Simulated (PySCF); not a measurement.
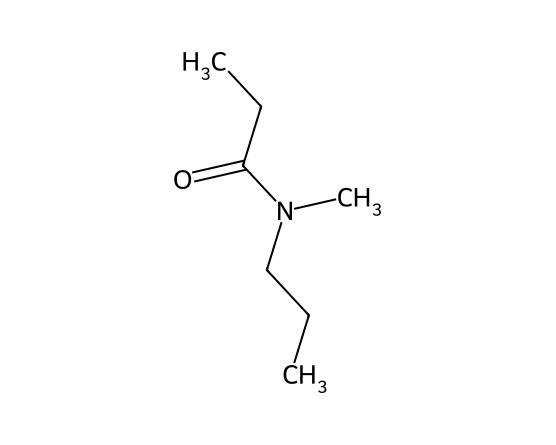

Skeletal drawing of a molecule.

**Transcribe the drawing into SMILES.**

CCCN(C)C(=O)CC

**Give the formula, hydrogens included.**

C7H15NO.

**An optimisation with PBE0-D3(BJ)/def2-SVP gave a structure of which point group?**

C1. Other conformers may differ.

More results for the same structure follow; atom numbers are the same in all pictures, views and colours differ. Computed geometry: PBE0-D3(BJ)/def2-SVP optimisation. No frequency run is at hand to confirm it as a minimum.

**Shape**

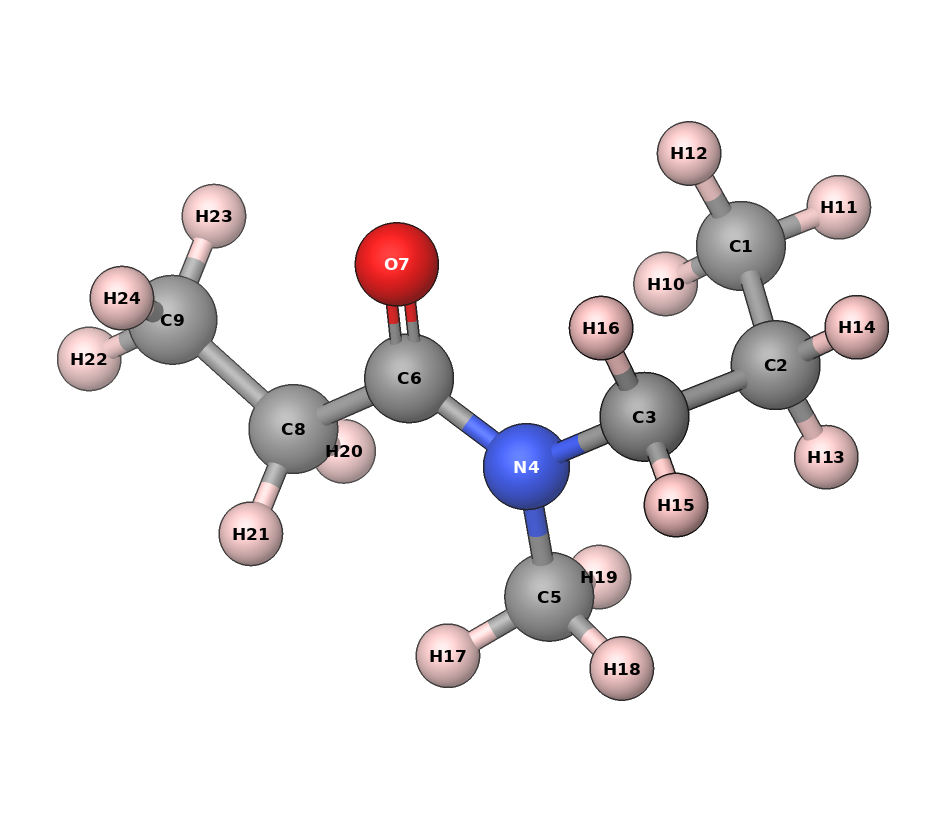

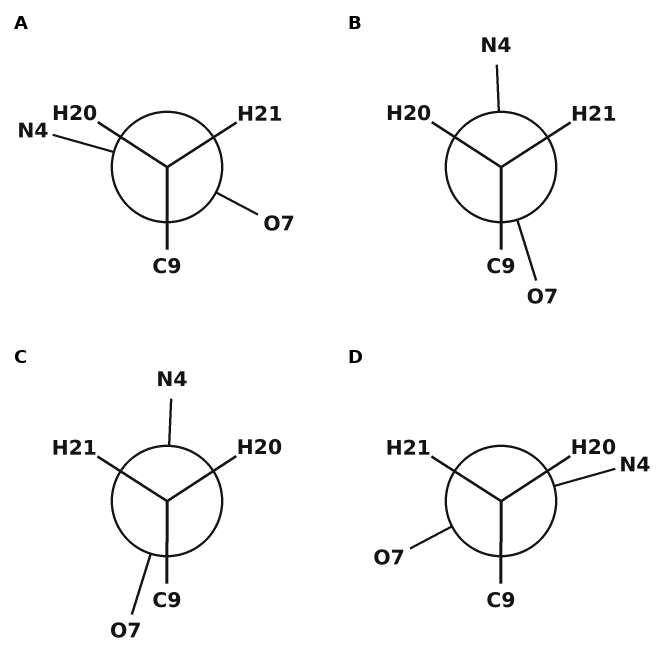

Atoms fade into the background with distance from the viewer. Bonds that would overlap in a projection are set slightly apart. No frequency run is at hand to confirm it as a minimum.

**Which Newman projection shows the view along C8–C6, with C8 in front?**

C. The torsion angle C9–C8–C6–O7 is 2°, synperiplanar (eclipsed).

**Electronic properties**

No frequency run is at hand to confirm it as a minimum. Level of theory: PBE0/pcSseg-1 in dimethylsulfoxide (IEF-PCM) (PySCF 2.14.0).

**Estimate the HOMO energy (Kohn–Sham orbital).**

−6.81 eV.

**Estimate the LUMO energy (Kohn–Sham orbital).**

0.82 eV.

**Estimate the dipole moment.**

5.14 D.

**Charges**

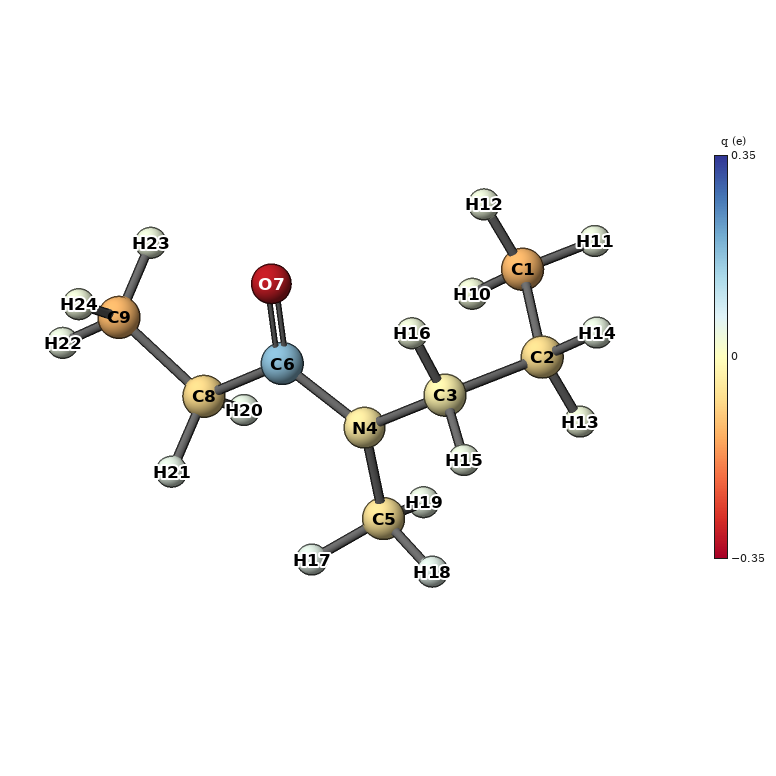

Atoms are coloured by their Hirshfeld charges. No frequency run is at hand to confirm it as a minimum. Level of theory: PBE0/pcSseg-1 in chloroform (IEF-PCM) (PySCF 2.14.0).

Give the Hirshfeld charges atom by atom.

| atom | value (e) |
| --- | --- |
| C1 | −0.12 |
| C2 | −0.07 |
| C3 | −0.02 |
| N4 | −0.04 |
| C5 | −0.06 |
| C6 | 0.18 |
| O7 | −0.31 |
| C8 | −0.07 |
| C9 | −0.12 |
| H10 | 0.03 |
| H11 | 0.04 |
| H12 | 0.04 |
| H13 | 0.03 |
| H14 | 0.04 |
| H15 | 0.04 |
| H16 | 0.03 |
| H17 | 0.05 |
| H18 | 0.06 |
| H19 | 0.05 |
| H20 | 0.05 |
| H21 | 0.05 |
| H22 | 0.04 |
| H23 | 0.04 |
| H24 | 0.04 |

**Quadrupole coupling**

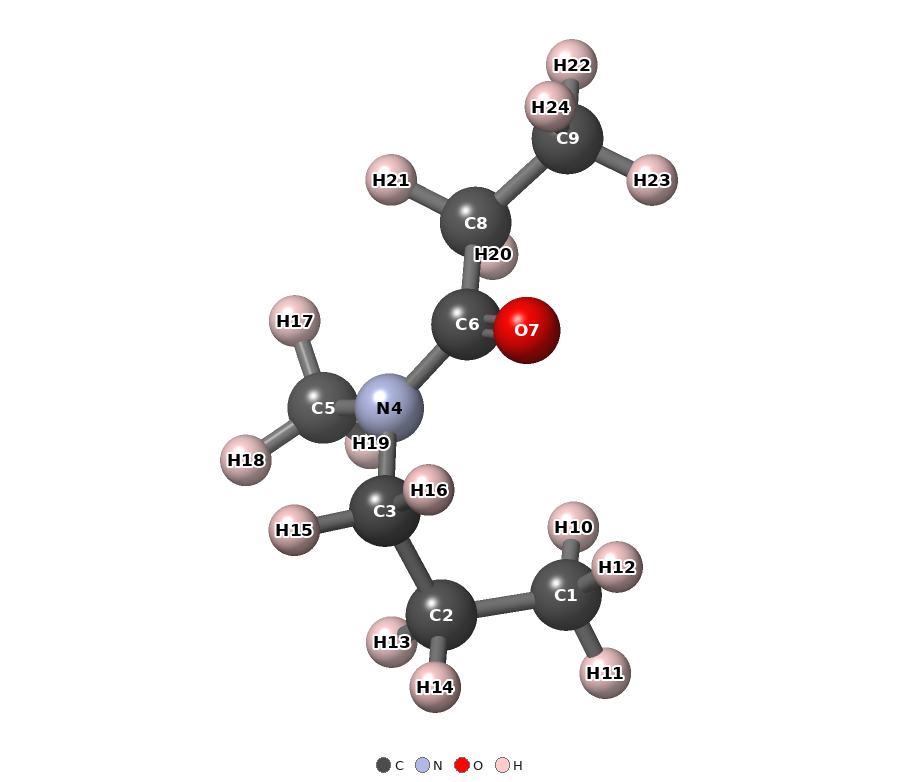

No frequency run is at hand to confirm it as a minimum. Electric field gradients from the ground-state density, PBE0/pcSseg-1 in chloroform (IEF-PCM) (PySCF 2.14.0), non-relativistic apart from any core potentials.

Give the largest field-gradient component, the quadrupole coupling constant and the asymmetry for 14N at N4 (Q = 20.44 mb), 17O at O7 (Q = −25.6 mb), 2H at H10 (Q = 2.86 mb), 2H at H11 (Q = 2.86 mb), 2H at H12 (Q = 2.86 mb), 2H at H13 (Q = 2.86 mb).

```csv
atom,V_zz (a.u.),e²qQ/h (MHz),η
N4,−1.010,−4.85,0.09
O7,−1.555,9.35,0.12
H10,0.292,0.196,0.03
H11,0.294,0.198,0.02
H12,0.291,0.195,0.03
H13,0.281,0.189,0.03
```

**NMR shielding**

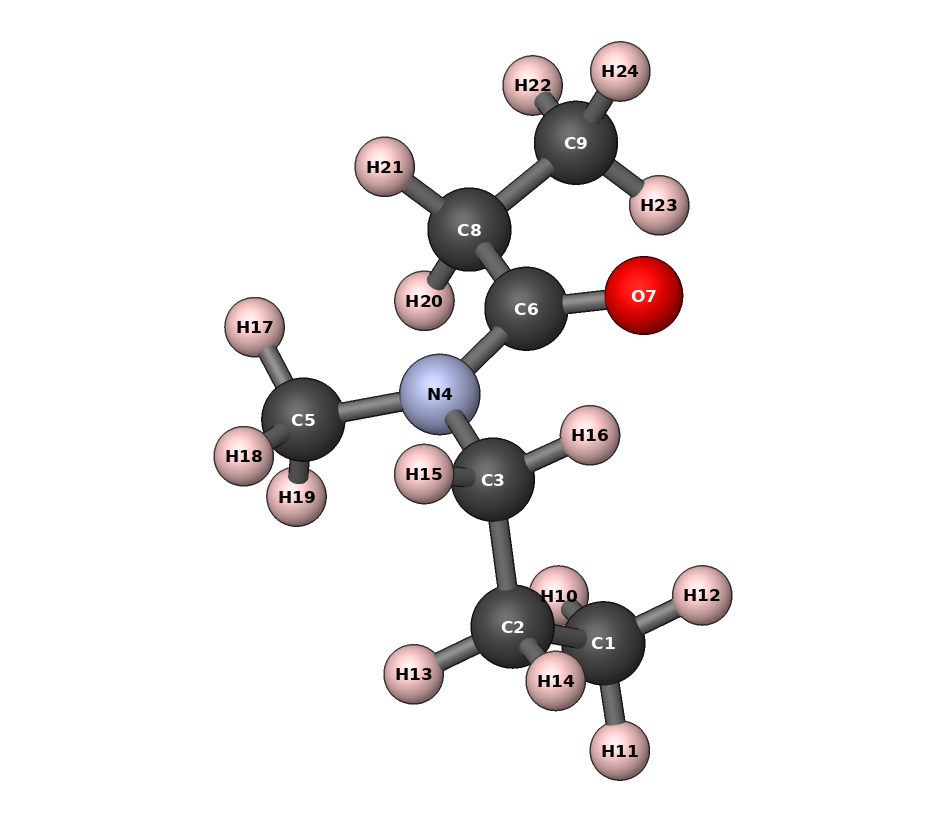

No frequency run is at hand to confirm it as a minimum. Level of theory: GIAO PBE0/pcSseg-1 NMR shielding, non-relativistic, IEF-PCM chloroform (PySCF 2.14.0). Principal shieldings σ11 ≤ σ22 ≤ σ33, span Ω = σ33 − σ11, skew κ = 3(σiso − σ22)/Ω.

Give the shielding tensors of the O atoms.

```tsv
atom	σ11	σ22	σ33	σiso	Ω	κ
O7	−367.8	−156.4	358.6	−55.2	726.5	0.42
```

Shieldings and span in ppm.

Wall-clock times with 24 atoms in the input: PBE0/pcSseg-1 NMR shielding (2 runs), 54 to 64 s each; PBE0-D3(BJ)/def2-SVP geometry optimisation, 5.1 min. They ran on one thread of Intel Xeon Platinum 8488C. The times give a sense of scale, and aren't a controlled comparison. The hosts were shared with other jobs.
